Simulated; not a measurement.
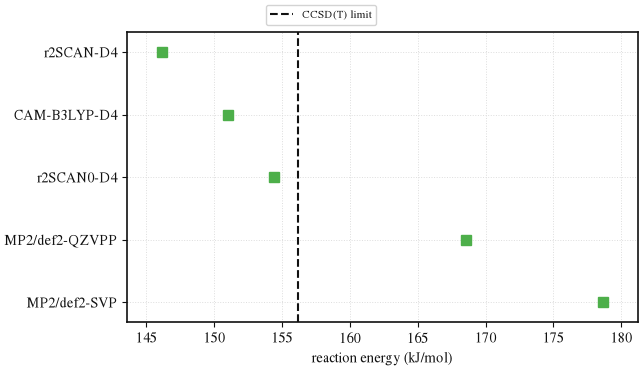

Electronic reaction energy of SiH₄S₂O (O[SiH2]SS) + SiH₄S ([SiH3]S) → Si₂H₆O (O[SiH2][SiH3]) + H₂S₃ (SSS) (SMILES in brackets) at several levels (functionals in def2-TZVPP unless a basis is named), isolated molecules at PBE0-D4 triple-zeta geometries, minima by their frequencies, no zero-point or thermal terms. The line is frozen-core CCSD(T) at the basis limit (MP2 extrapolated from triple and quadruple zeta, plus CCSD(T) less MP2 in a smaller set). The distance of MP2/def2-QZVPP and MP2/def2-SVP to the limit includes basis error.

Question: Which level comes closest to the line (CCSD(T) limit), and which misses most?

Answer: Closest r2SCAN0-D4 (154.4 kJ/mol), against 156.1 kJ/mol; farthest MP2/def2-SVP (178.6 kJ/mol).

Question: What range do the values span, the line included?

Answer: From 146.2 kJ/mol (r2SCAN-D4) to 178.6 kJ/mol (MP2/def2-SVP).

Caveats: one conformer of each flexible molecule.
